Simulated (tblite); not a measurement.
# Relaxed scan of C₅H₁₁N₃Si

- system: C₅H₁₁N₃Si (1-(trimethylsilyl)-1h-1,2,3-triazole)
- method: GFN2-xTB relaxed scan under a harmonic restraint, gas phase (tblite 0.8.0)

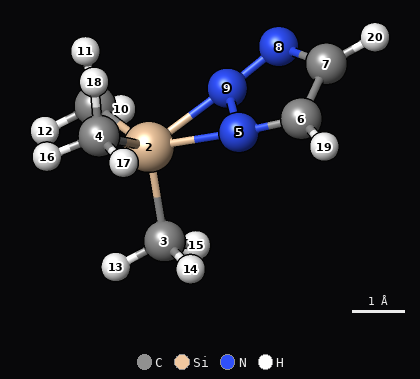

**Figure 1.** The structure as given in the input (ball-and-stick view, seen at a tilt; atoms are numbered from 1 in the order of the input). Bond lengths as drawn: C–C 1.39 Å, C–H 1.07 to 1.09 Å, C–N 1.33 Å, C–Si 1.90 to 1.91 Å, N–N 1.29 to 1.33 Å and N–Si 1.90 to 1.93 Å.

**Input**
```
{"job": {"xc": "GFN2-xTB", "basis": "xTB", "coordinate": [["d", [1, 4], 1], ["d", [1, 8], -1]], "kind": "drive"}, "charge": 0, "multiplicity": 1}
C     -1.398384     1.418929    -1.251407
Si    -0.636475     0.052476    -0.148735
C     -0.970784    -1.621451    -0.983617
C     -1.423708     0.197264     1.575535
N      1.120490    -0.413978     0.493885
C      2.362320    -0.658827     0.894443
C      3.147561     0.330800     0.308264
N      2.359898     1.127737    -0.414537
N      1.163666     0.660138    -0.284649
H     -0.974433     1.405436    -2.250969
H     -1.215183     2.408020    -0.842545
H     -2.472299     1.301994    -1.351894
H     -2.030694    -1.740301    -1.178602
H     -0.649867    -2.456443    -0.369623
H     -0.455639    -1.695273    -1.935463
H     -2.505124     0.173071     1.499099
H     -1.118606    -0.609321     2.234229
H     -1.153580     1.133174     2.053338
H      2.628842    -1.472181     1.536069
H      4.203918     0.491340     0.376659
```

The first line tells a small driver script what to run in tblite; the rest is the geometry in Å.

Machine: 1 CPU thread, shared host.

Run as:
```bash
OMP_NUM_THREADS=1 python <driver script> task.json out
```

**The program's output**
```
point  coordinate     E/eV
  0      0.179     -728.47107
  1      0.306     -728.58616
  2      0.426     -728.71588
  3      0.539     -728.83841
  4      0.650     -728.95529
  5      0.754     -729.04605
  6      0.853     -729.10108
  7      0.947     -729.11839
```

**Summary**

| quantity | value |
| --- | --- |
| outcome | converged |
| wall time | 2.7 s |
| peak memory | 0.19 GiB |

Hardware: one thread of Arm Neoverse N1. The machine was shared with other jobs.
